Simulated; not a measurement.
## Electronic structure of Yb₃O₄ in real space

```xyz
7
Lattice="4.6152 0.0000 0.0000 0.0000 4.6152 0.0000 0.0000 0.0000 4.6152" Properties=species:S:1:pos:R:3 pbc="T T T"
Yb    2.3076    2.3076    0.0000
Yb    0.0000    2.3076    2.3076
Yb    2.3076    0.0000    2.3076
O     2.3076    2.3076    2.3076
O     2.3076    0.0000    0.0000
O     0.0000    2.3076    0.0000
O     0.0000    0.0000    2.3076
```

Space group Pm-3m; a structure generated by program, which may or may not match a known phase; changed on purpose from its base cell (volume × 0.97); computed pressure about 4 GPa in this cell; no Hubbard U on the f states and no spin–orbit coupling; the program warned that a lower state may break the symmetry; spin-polarised.

Theory: DFT PBE, scalar-relativistic, plane waves, PAW.

In a PAW calculation such maps are meaningful between the atoms, not at the nuclei.

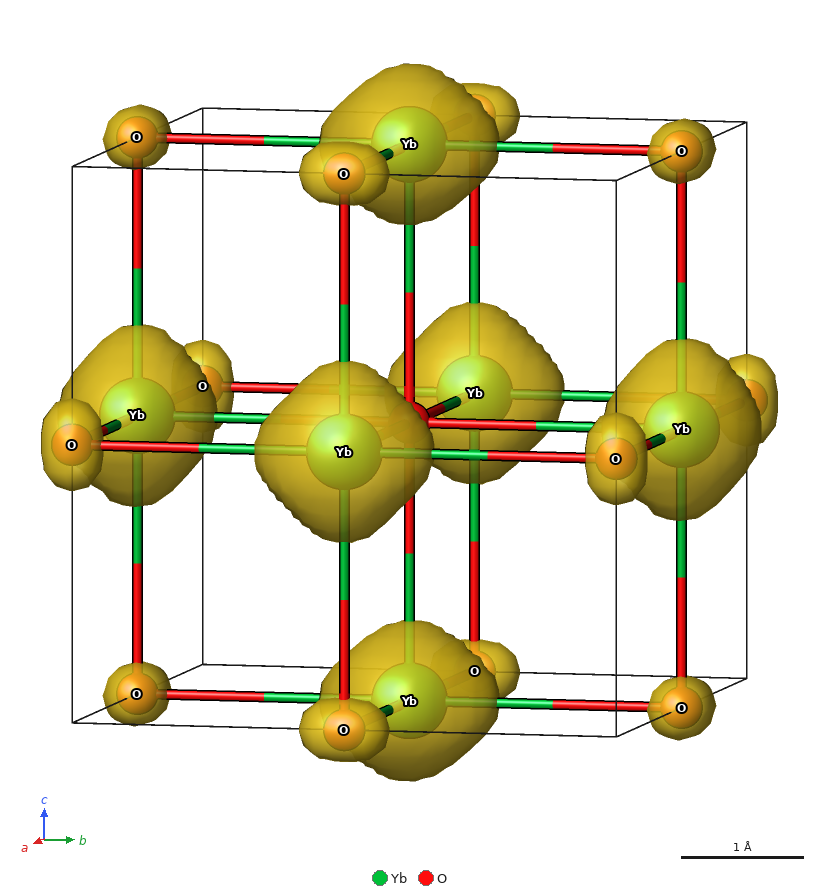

Figure 1. Isosurfaces of the magnetisation density (up minus down) at +0.1 (yellow) and −0.1 e/Å³ (cyan), seen slightly off an axis. Sticks mark near contacts.

Question: Where is the spin, and how is it ordered?

Answer: The spin density sits on Yb: +0.6 μB (×3) in one cell of 7 atoms, with smaller moments on O (up to +0.09 μB): parallel moments (a ferromagnetic arrangement) in this solution. The cell of the calculation (7 atoms) carries 2.0 μB of net spin moment. Only one sign reaches the isovalue.

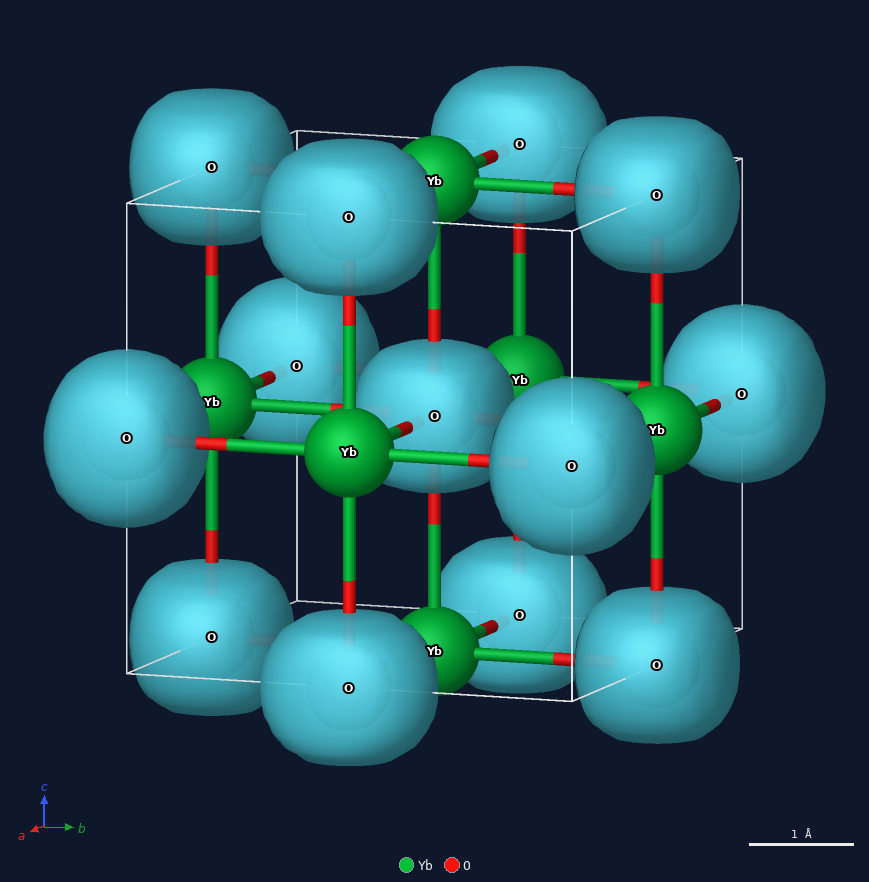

Figure 2. Isosurface of the electron localisation function at 0.75 (cyan), seen slightly off an axis. Only the valence region is drawn (cores and ρ < 0.01 e/Å³ removed). Sticks mark near contacts.

Question: Describe the localisation domains.

Answer: The surface consists of four regions wrapped around O (the valence shell of each), counted in one cell of 7 atoms. Any copies at cell faces, edges or corners count once. Profiles from the grid: Yb–O (2.31 Å): the ELF peaks at about 0.80 in the valence shell of O, 0.6 Å from its nucleus, and drops to about 0.10 between the two atoms: no localised pair shows between them.

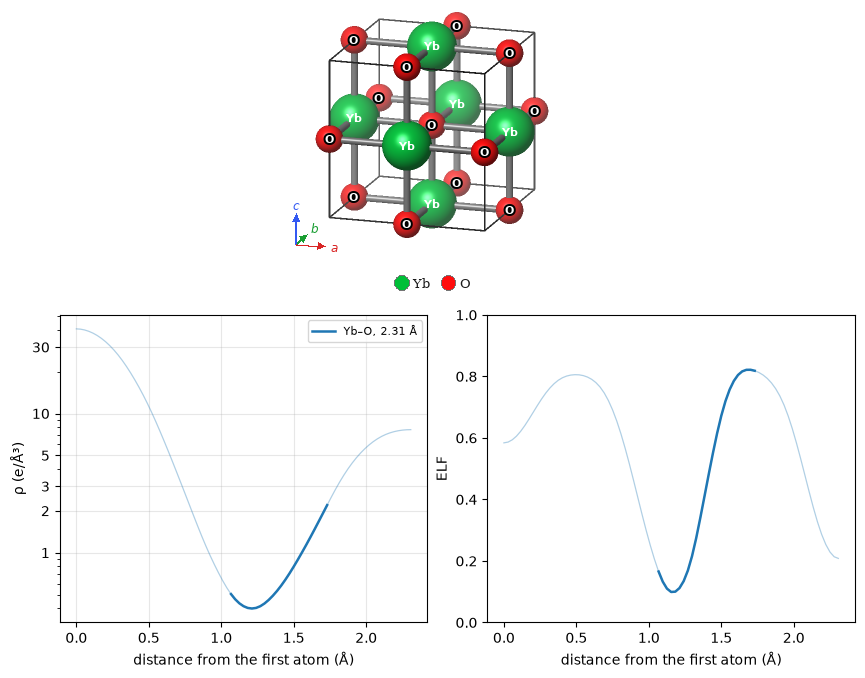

Figure 3. Valence charge density (pseudo) and electron localisation function along straight lines between neighbouring atoms. Thin, pale parts lie inside the atomic spheres. The structure is drawn too.

Question: What can be read from the curves?

Answer: Yb–O (2.31 Å): ρ is about 0.41 e/Å³ halfway; the ELF peaks at about 0.80 in the valence shell of O, 0.6 Å from its nucleus, and drops to about 0.10 between the two atoms; no localised pair shows between them.

Question: Metal or insulator at this level of theory?

Answer: It is gapless in this calculation (a metal or semimetal); semilocal functionals without U, or without the true magnetic order, often close the gap of such compounds.

The PBE single point behind this (7 atoms in its input) took 2.2 min of wall time on one thread of Arm Neoverse V2, with a peak memory of 0.91 GiB. The command was `dft run input.yaml --threads 1 --pin off --max-ram 2048MiB --backend cpu --events-out ev --progress --plain --runs-dir out`. The host was shared with other jobs. The program was a development build.
